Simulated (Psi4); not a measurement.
# Single-point calculation, with input and output: C2H4F2

- system: C2H4F2, SMILES FCCF
- method: HF/aug-cc-pVDZ, RHF (Psi4 1.11)

The geometry comes from this level: PBE0-D4/def2-TZVP.

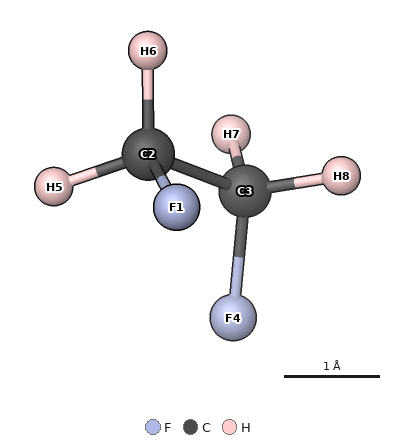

Figure 1. The input geometry (ball-and-stick view, seen at a tilt; atoms are numbered from 1 in the order of the input). Bond lengths as drawn: C–C 1.50 Å, C–F 1.38 Å and C–H 1.09 to 1.10 Å.

**Summary**

```csv
quantity,value
outcome,converged
total energy,−276.965094 hartree
basis functions,128
HOMO,−13.95 eV
LUMO,0.87 eV
dipole moment,3.00 D
hardware,"1 thread of Intel Xeon @ 2.70GHz, 189 GiB of memory available, shared host"
wall time,11 s
peak memory,0.26 GiB
```

Settings noted for this run: ints_tolerance set to 1e-05 (from 0.0001). These settings are looser than, or depart from, a standard set-up, so the numbers are not reference values for this system.

**Input file (input.inp)**
```
memory 1.6 GB

molecule {
  0 1
  F     -2.48001987     1.46561489     1.65163953
  C     -0.21873580     1.35315729     0.36509509
  C      0.41177132    -1.31540056    -0.33519962
  F     -1.16809641    -2.17938335    -2.21636529
  H     -0.38017510     2.52815120    -1.32815621
  H      1.26658894     2.11263822     1.59088484
  H      2.36007896    -1.40306496    -1.02948500
  H      0.20860687    -2.56173163     1.30160556
  units au
  symmetry c1
}

set {
  reference      rhf
  puream         true
  scf_type       direct
  ints_tolerance 1e-05
  maxiter        60
}

energy_value = energy('scf/aug-cc-pVDZ')
print_variables()
```

Command:
```bash
psi4 -n 1 input.inp input.out
```

**Log**
```
Psi4 1.11 release

   => Loading Basis Set <=

    Name: AUG-CC-PVDZ
    Role: ORBITAL
    Keyword: BASIS

         ---------------------------------------------------------
                                   SCF
                              RHF Reference
                        1 Threads,   1525 MiB Core
         ---------------------------------------------------------

  ==> Geometry <==

    Molecular point group: c1
    Full point group: C1

    Geometry (in Bohr), charge = 0, multiplicity = 1:

       Center              X                  Y                   Z               Mass
    ------------   -----------------  -----------------  -----------------  -----------------
         F           -1.518159457729     1.653808954308     1.800532299316    18.998403162730
         C            0.743124612271     1.541351354308     0.513987859316    12.000000000000
         C            1.373631732271    -1.127206495692    -0.186306850684    12.000000000000
         F           -0.206235997729    -1.991189285692    -2.067472520684    18.998403162730
         H            0.581685312271     2.716345264308    -1.179263440684     1.007825032230
         H            2.228449352271     2.300832284308     1.739777609316     1.007825032230
         H            3.321939372271    -1.214870895692    -0.880592230684     1.007825032230
         H            1.170467282271    -2.373537565692     1.450498329316     1.007825032230

  Running in c1 symmetry.

  Rotational constants: A =      0.58655  B =      0.16734  C =      0.14665 [cm^-1]
  Rotational constants: A =  17584.32771  B =   5016.81768  C =   4396.49837 [MHz]
  Nuclear repulsion =  128.134632075241342

  Charge       = 0
  Multiplicity = 1
  Electrons    = 34
  Nalpha       = 17
  Nbeta        = 17

  ==> Algorithm <==

  SCF Algorithm Type is DIRECT.
  DIIS enabled.
  MOM disabled.
  Fractional occupation disabled.
  Guess Type is SAD.
  Energy threshold   = 1.00e-06
  Density threshold  = 1.00e-06
  Integral threshold = 1.00e-05

  ==> Primary Basis <==

  Basis Set: AUG-CC-PVDZ
    Blend: AUG-CC-PVDZ
    Number of shells: 56
    Number of basis functions: 128
    Number of Cartesian functions: 136
    Spherical Harmonics?: true
    Max angular momentum: 2

   => Loading Basis Set <=

    Name: (AUG-CC-PVDZ AUX)
    Role: JKFIT
    Keyword: DF_BASIS_SCF

  Starting with a DF guess...

  ==> Integral Setup <==

  DFHelper Memory: AOs need 0.061 GiB; user supplied 1.118 GiB.
  SCF_SUBTYPE=INCORE selected. In-core MEM_DF algorithm will be used.
  Using in-core AOs.

  ==> MemDFJK: Density-Fitted J/K Matrices <==

    J tasked:                   Yes
    K tasked:                   Yes
    wK tasked:                   No
    Memory [MiB]:              1144
    Algorithm:                 Core
    Schwarz Cutoff:           1E-05
    Mask sparsity (%):       2.3438
    Fitting Condition:        1E-10

   => Auxiliary Basis Set <=

  Basis Set: (AUG-CC-PVDZ AUX)
    Blend: AUG-CC-PVDZ-JKFIT
    Number of shells: 160
    Number of basis functions: 472
    Number of Cartesian functions: 544
    Spherical Harmonics?: true
    Max angular momentum: 3

  Minimum eigenvalue in the overlap matrix is 1.3385341269E-04.
  Reciprocal condition number of the overlap matrix is 1.2236342634E-05.
    Using symmetric orthogonalization.

  ==> Pre-Iterations <==

  SCF Guess: Superposition of Atomic Densities via on-the-fly atomic UHF (no occupation information).

   -------------------------
    Irrep   Nso     Nmo
   -------------------------
     A        128     128
   -------------------------
    Total     128     128
   -------------------------

  ==> Iterations <==

                           Total Energy        Delta E     RMS |[F,P]|

   @DF-RHF iter SAD:  -276.24518313586879   -2.76245e+02   0.00000e+00
   @DF-RHF iter   1:  -276.89363769366912   -6.48455e-01   2.74638e-03 ADIIS/DIIS
   @DF-RHF iter   2:  -276.95470123240204   -6.10635e-02   1.25930e-03 ADIIS/DIIS
   @DF-RHF iter   3:  -276.96378436748859   -9.08314e-03   3.35614e-04 ADIIS/DIIS
   @DF-RHF iter   4:  -276.96490222960722   -1.11786e-03   7.64137e-05 DIIS
   @DF-RHF iter   5:  -276.96496840621273   -6.61766e-05   1.83617e-05 DIIS
   @DF-RHF iter   6:  -276.96497247978806   -4.07358e-06   3.88706e-06 DIIS
   @DF-RHF iter   7:  -276.96497278781055   -3.08022e-07   8.08067e-07 DIIS

  DF guess converged.

  ==> DirectJK: Integral-Direct J/K Matrices <==

    J tasked:                  Yes
    K tasked:                  Yes
    wK tasked:                  No
    Integrals threads:           1
    Screening Type:           CSAM
    Screening Cutoff:        1E-05
    Incremental Fock:           No

   @RHF iter   8:  -276.96509220683794   -2.76965e+02   3.14696e-05 DIIS
   @RHF iter   9:  -276.96509403017785   -1.82334e-06   1.36556e-06 DIIS
   @RHF iter  10:  -276.96509404562232   -1.54445e-08   3.16811e-07 DIIS
  Energy and wave function converged.

  ==> Post-Iterations <==

    Orbital Energies [Eh]
    ---------------------

    Doubly Occupied:

       1A    -26.301131     2A    -26.301127     3A    -11.330913
       4A    -11.330140     5A     -1.612285     6A     -1.601317
       7A     -1.053295     8A     -0.884152     9A     -0.737156
      10A     -0.736742    11A     -0.710533    12A     -0.680268
      13A     -0.674386    14A     -0.624724    15A     -0.543866
      16A     -0.530657    17A     -0.512613

    Virtual:

      18A      0.032014    19A      0.047226    20A      0.051892
      21A      0.059434    22A      0.105190    23A      0.111843
      24A      0.120440    25A      0.135489    26A      0.151411
      27A      0.168499    28A      0.171030    29A      0.198819
      30A      0.239960    31A      0.261812    32A      0.269847
      33A      0.281318    34A      0.305567    35A      0.312940
      36A      0.331470    37A      0.338504    38A      0.353020
      39A      0.375256    40A      0.387580    41A      0.405101
      42A      0.411231    43A      0.414814    44A      0.430697
      45A      0.466198    46A      0.487005    47A      0.502687
      48A      0.511050    49A      0.525965    50A      0.526926
      51A      0.551492    52A      0.582901    53A      0.592761
      54A      0.617980    55A      0.621178    56A      0.669927
      57A      0.671542    58A      0.678522    59A      0.681937
      60A      0.720575    61A      0.788704    62A      0.792346
      63A      0.816678    64A      0.819647    65A      0.836260
      66A      0.868805    67A      0.972022    68A      0.996977
      69A      1.022009    70A      1.094301    71A      1.169100
      72A      1.169432    73A      1.272048    74A      1.354866
      75A      1.406032    76A      1.426060    77A      1.458200
      78A      1.474601    79A      1.524449    80A      1.529043
      81A      1.615047    82A      1.620849    83A      1.655549
      84A      1.666483    85A      1.750575    86A      1.764912
      87A      1.789771    88A      1.834731    89A      1.860263
      90A      1.871597    91A      1.914143    92A      1.931114
      93A      1.959684    94A      1.966035    95A      2.047611
      96A      2.113407    97A      2.118673    98A      2.158735
      99A      2.179050   100A      2.208183   101A      2.245552
     102A      2.277630   103A      2.316159   104A      2.445368
     105A      2.453837   106A      2.489733   107A      2.592608
     108A      2.602621   109A      2.656515   110A      2.721259
     111A      2.764253   112A      2.859556   113A      2.925615
     114A      2.930077   115A      2.990715   116A      3.087188
     117A      3.583828   118A      3.672460   119A      4.970205
     120A      4.992776   121A      5.017963   122A      5.051382
     123A      5.078176   124A      5.088214   125A      5.117335
     126A      5.125964   127A      5.154557   128A      5.192318

    Final Occupation by Irrep:
              A
    DOCC [    17 ]
    NA   [    17 ]
    NB   [    17 ]

  @RHF Final Energy:  -276.96509404562232

   => Energetics <=

    Nuclear Repulsion Energy =            128.1346320752413419
    One-Electron Energy =                -637.8688251674650473
    Two-Electron Energy =                 232.7690990466013545
    Total Energy =                       -276.9650940456223225

Computation Completed

Properties will be evaluated at   0.000000,   0.000000,   0.000000 [a0]

Properties computed using the SCF density matrix

 Multipole Moments:

 ------------------------------------------------------------------------------------
     Multipole            Electronic (a.u.)      Nuclear  (a.u.)        Total (a.u.)
 ------------------------------------------------------------------------------------

 L = 1.  Multiply by 2.5417464519 to convert [e a0] to [Debye]
 Dipole X            :         -3.3372788            4.4835203            1.1462415
 Dipole Y            :         -0.6529718            0.8772153            0.2242435
 Dipole Z            :         -0.5166119            0.6940443            0.1774325
 Magnitude           :                                                    1.1813708

 ------------------------------------------------------------------------------------

	total time  =          9 seconds =       0.15 minutes

  Variable Map:
  ----------------------------------------------------------------------------
  "CURRENT ENERGY"           =>    -276.965094045622
  "CURRENT REFERENCE ENERGY" =>    -276.965094045622
  "DD SOLVATION ENERGY"      =>       0.000000000000
  "HF KINETIC ENERGY"        =>     276.690642885092
  "HF POTENTIAL ENERGY"      =>    -553.655736930714
  "HF TOTAL ENERGY"          =>    -276.965094045622
  "HF VIRIAL RATIO"          =>       2.000991906187
  "NUCLEAR REPULSION ENERGY" =>     128.134632075241
  "ONE-ELECTRON ENERGY"      =>    -637.868825167465
  "PCM POLARIZATION ENERGY"  =>       0.000000000000
  "PE ENERGY"                =>       0.000000000000
  "SCF ITERATION ENERGY"     =>    -276.965094045622
  "SCF ITERATIONS"           =>      10.000000000000
  "SCF TOTAL ENERGY"         =>    -276.965094045622
  "TWO-ELECTRON ENERGY"      =>     232.769099046601

  Array Variable Map:
  ----------------------------------------------------------------------------
  "CURRENT DIPOLE"           =>       1.146241482052 ... 0.177432476524 1 by 3
  "SCF DIPOLE"               =>       1.146241482052 ... 0.177432476524 1 by 3
  "SCF TOTAL ENERGIES"       =>    -276.965092206838 ... -276.965094045622 1 by 3

    Psi4 run time: 0:00:08.97
```

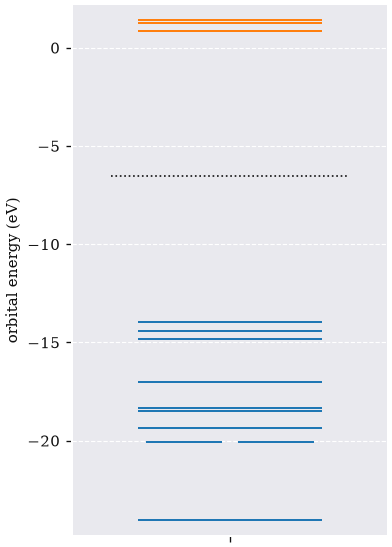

Figure 2. Orbital energies near the frontier; the dotted line parts filled from empty levels, and levels within 0.02 eV of each other stand side by side. Highest filled −13.95 eV, lowest empty 0.87 eV, 14.82 eV apart.
